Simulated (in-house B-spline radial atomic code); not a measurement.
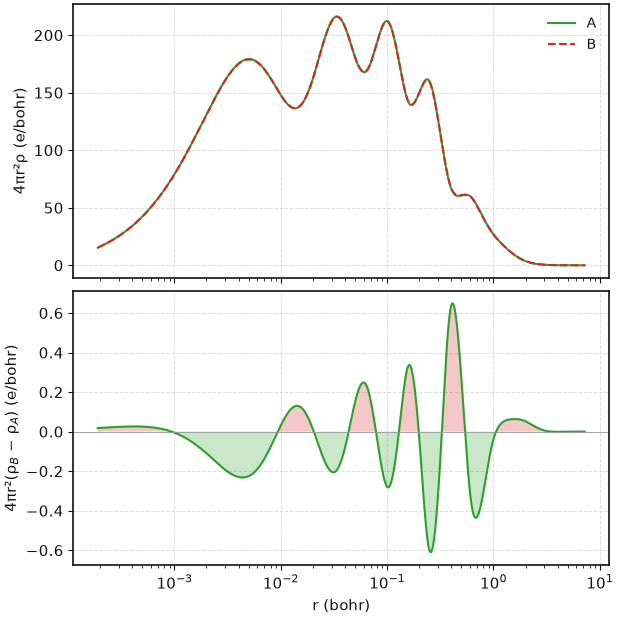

Db³⁺ (Z = 105, 102 electrons) in [Rn] 5f14 6d2 (high spin) was computed by two methods: Hartree-Fock; LDA (VWN5). Both runs are scalar-relativistic, spin-polarised and spherical. Computed with an in-house B-spline radial code.

The plot shows both radial densities and the radial density of run B less that of run A; on the logarithmic r axis, areas aren't charges.

Which run is A and which is B? Where does the charge move?

Answer. A is Hartree-Fock; B is LDA (VWN5). B holds 0.18 electrons more than A where the difference is positive (most at r = 0.41 bohr) and 0.18 electrons fewer where it is negative (most at r = 0.26 bohr), with no net change.

Of two timed runs behind this, the shorter needed 0.24 s of wall time and the longer 0.42 s, on one thread (processor not recorded).
